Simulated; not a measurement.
# BFH₄O₂Si: what the fields show

Input file:

```
crystal:
  periodic: [false, false, false]
  atoms:
    - {symbol: B, position_ang: [0.050450, 1.049673, 1.564306]}
    - {symbol: O, position_ang: [0.492504, 0.647540, 0.353091]}
    - {symbol: Si, position_ang: [-0.142306, -0.309918, -0.804795]}
    - {symbol: O, position_ang: [0.867908, -1.567500, -0.950298]}
    - {symbol: F, position_ang: [-0.183723, 0.522012, -2.155104]}
    - {symbol: H, position_ang: [0.756156, 1.771440, 2.207469]}
    - {symbol: H, position_ang: [-1.022696, 0.683190, 1.964597]}
    - {symbol: H, position_ang: [-1.526385, -0.698333, -0.485243]}
    - {symbol: H, position_ang: [0.796491, -2.144504, -1.711222]}
basis:
  gaussian: {orbitals: def2-TZVPP}
hamiltonian: {xc: pbe0, dispersion: d4}
output: {orbitals: {seedname: orbitals}}
```

Command:

```sh
dft run in.yaml --threads 2 --pin off --events-out ev --progress --plain --max-ram 4352MiB
```

Geometry: PBE0-D4/def2-TZVP.

These are results of RKS PBE0-D4/def2-TZVPP, not measurements.

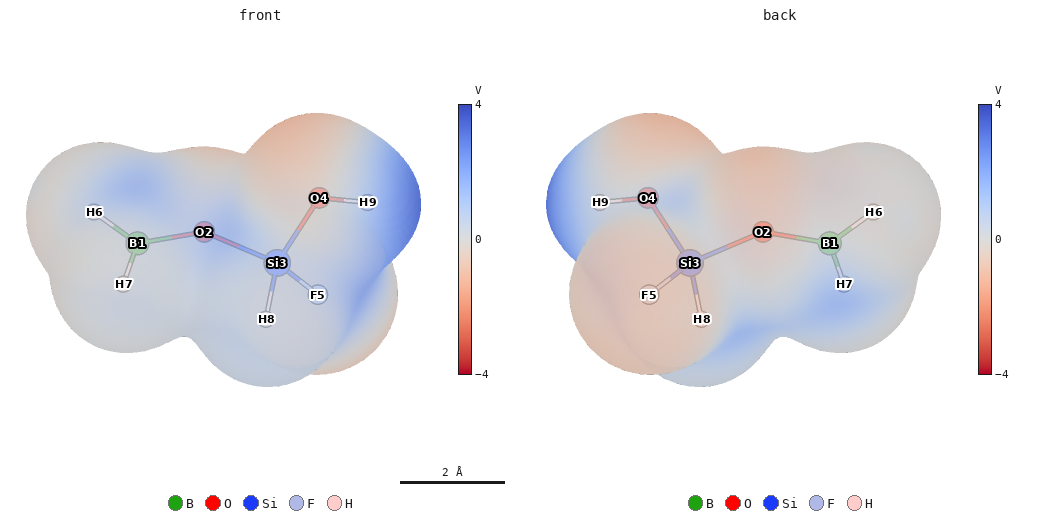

Figure 1. The electrostatic potential painted on the density surface at 0.002 e/bohr³, seen from the front and from behind; red is negative and blue positive.

Question: Which sites attract a positive test charge, and which a negative one?

Answer: A positive charge is drawn to the negative regions and a negative charge to the positive ones. The most negative region (about −1.0 V) lies over O4, the most positive (about +3.1 V) over H9. O4 is a likely acceptor of a hydrogen bond.

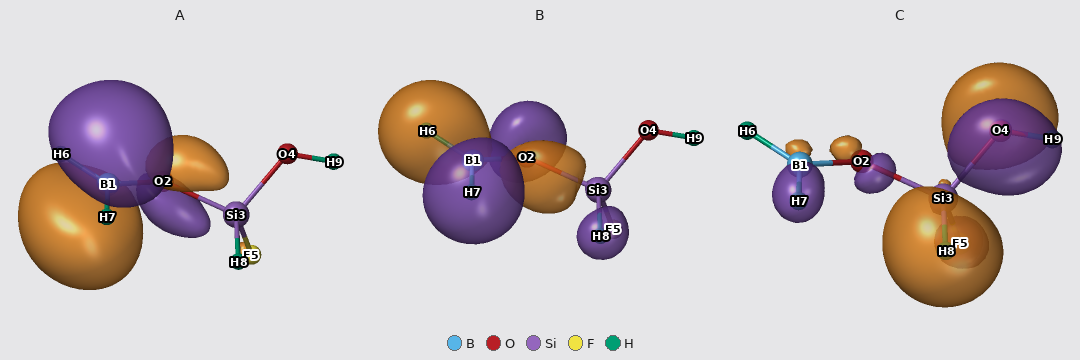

Figure 2. Three frontier orbitals at ±0.1 Å⁻³ᐟ² (orange and purple are the two phases), in no order.

Question: Order the three orbitals by energy and name them.

Answer: C is the HOMO−1 (−9.88 eV). By Hirshfeld shares it lies mainly on O4 (about 50 %), H8 (about 20 %) and Si3 (about 20 %). B is the HOMO (−8.68 eV). By Hirshfeld shares it lies mainly on O2 (about 30 %), B1 (about 25 %), H7 (about 20 %) and H6 (about 20 %). A is the LUMO (−0.79 eV). It lies mainly on B1 (about 65 %), O2 (about 15 %), H6 (about 10 %) and H7 (about 10 %).

Question: What is the HOMO–LUMO gap?

Answer: 7.89 eV between the orbital energies.

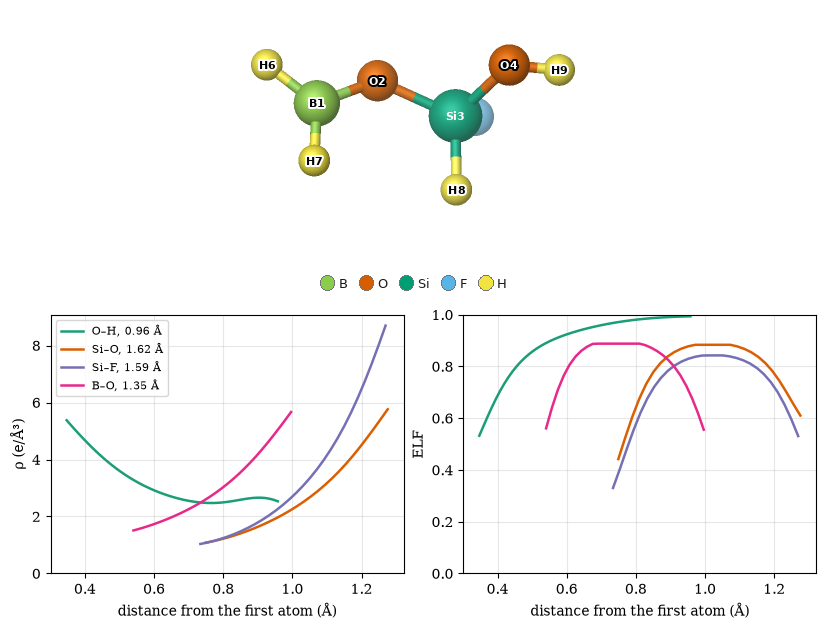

Figure 3. Total electron density and electron localisation function along straight lines between neighbouring atoms. The curves leave out the atomic cores. The structure is drawn too.

Question: Compare the contacts.

Answer: O–H (0.96 Å): ρ is about 3.8 e/Å³ halfway; the ELF climbs to about 1 towards the hydrogen, as it does in any bond to H: an ordinary covalent bond to hydrogen.
Si–O (1.62 Å): the density is about 1.3 e/Å³ at the midpoint; the ELF peaks at about 0.90 between the atoms: a polar covalent bond.
Si–F (1.59 Å): ρ is about 1.2 e/Å³ halfway; the ELF peaks at about 0.85 in the valence shell of F, 0.6 Å from its nucleus, and is about 0.55 at the midpoint.
B–O (1.35 Å): ρ is about 2.1 e/Å³ halfway; the ELF peaks at about 0.90 between the atoms: a polar covalent bond.

The PBE0-D4/def2-TZVPP single point behind this (9 atoms in its input) needed 3 s of wall time on 2 threads of Arm Neoverse V2. The host was shared, so the time is rough. The program was a development build.
